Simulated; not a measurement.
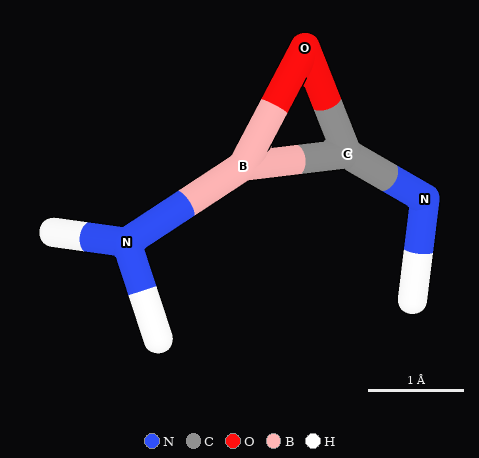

**Figure 1.** The starting structure (stick view, seen at a tilt). Bond lengths as drawn: B–C 1.47 Å, B–N 1.56 Å, B–O 1.43 Å, C–N 1.26 Å, C–O 1.43 Å and H–N 1.02 to 1.12 Å.

**Run report: CH₃BN₂O, geometry relaxation**

CH₃BN₂O, SMILES N=C1OB1N, set up with RKS BHLYP/def2-SVP.

It belongs to a series of runs on one base structure; here: end point A relaxed.

**The input**
```yaml
crystal:
  periodic: [false, false, false]
  atoms:
    - { symbol: "N", position_ang: [0.4027, 1.1241, 1.8045] }
    - { symbol: C, position_ang: [0.4393, 0.0806, 1.0995] }
    - { symbol: O, position_ang: [0.7849, -1.2987, 0.9882] }
    - { symbol: B, position_ang: [0.301, -0.6377, -0.1784] }
    - { symbol: "N", position_ang: [-0.3012, -0.7172, -1.615] }
    - { symbol: H, position_ang: [-0.0466, 2.0483, 1.3636] }
    - { symbol: H, position_ang: [-1.2946, -0.9301, -1.5247] }
    - { symbol: H, position_ang: [-0.1934, 0.2735, -1.9935] }
basis:
  gaussian: { orbitals: def2-SVP }
hamiltonian:
  xc: bhlyp
relax:
  f_tol: 0.015
  max_steps: 40
```

Run as:
```bash
dft run input.yaml --threads 1 --pin off --max-ram 2048MiB --backend cpu --events-out ev --progress --plain --runs-dir out
```

**Log**
```
Error: YAML parse error: error: line 15 column 7: hamiltonian.xc: unknown variant `bhlyp`, expected one of `lda`, `lda-pw`, `pw92`, `pbe`, `pbesol`, `rpbe`, `revpbe`, `blyp`, `pbe0`, `revpbe0`, `b3lyp`, `b3lyp5`, `hse06`, `wpbeh`, `hiss`, `lc_wpbe`, `cam_b3lyp`, `hf`, `r2scan`, `r2scanh`, `r2scan0`, `r2scan50`
  --> <input>:15:7
   |
13 |   gaussian: { orbitals: def2-SVP }
14 | hamiltonian:
15 |   xc: bhlyp
   |       ^ hamiltonian.xc: unknown variant `bhlyp`, expected one of `lda`, `lda-pw`, `pw92`, `pbe`, `pbesol`, `rpbe`, `revpbe`, `blyp`, `pbe0`, `revpbe0`, `b3lyp`, `b3lyp5`, `hse06`, `wpbeh`, `hiss`, `lc_wpbe`, `cam_b3lyp`, `hf`, `r2scan`, `r2scanh`, `r2scan0`, `r2scan50`
16 | relax:
17 |   f_tol: 0.015
   |
```

**What the run reported**

```tsv
quantity	value
outcome	refused by the program
hardware	1 CPU thread, shared host
```

The program refused the input: “YAML parse error: error: line 15 column 7: hamiltonian.xc: unknown variant `bhlyp`, expected one of `lda`, `lda-pw`, `pw92`, `pbe`, `pbesol`, `rpbe`, `revpbe`, `blyp`, `pbe0`, `revpbe0`, `b3lyp`, `b3lyp5`, `hse06`, `wpbeh`, `hiss`, `lc_wpbe`, `cam_b3lyp`, `hf`, `r2scan`, `r2scanh`, `r2scan0`, `r2scan50` --> …”

Timing: the BHLYP/def2-SVP relaxation behind this (8 atoms in its input) lasted 0.01 s of wall time on one thread (processor not recorded). The program was a development build.
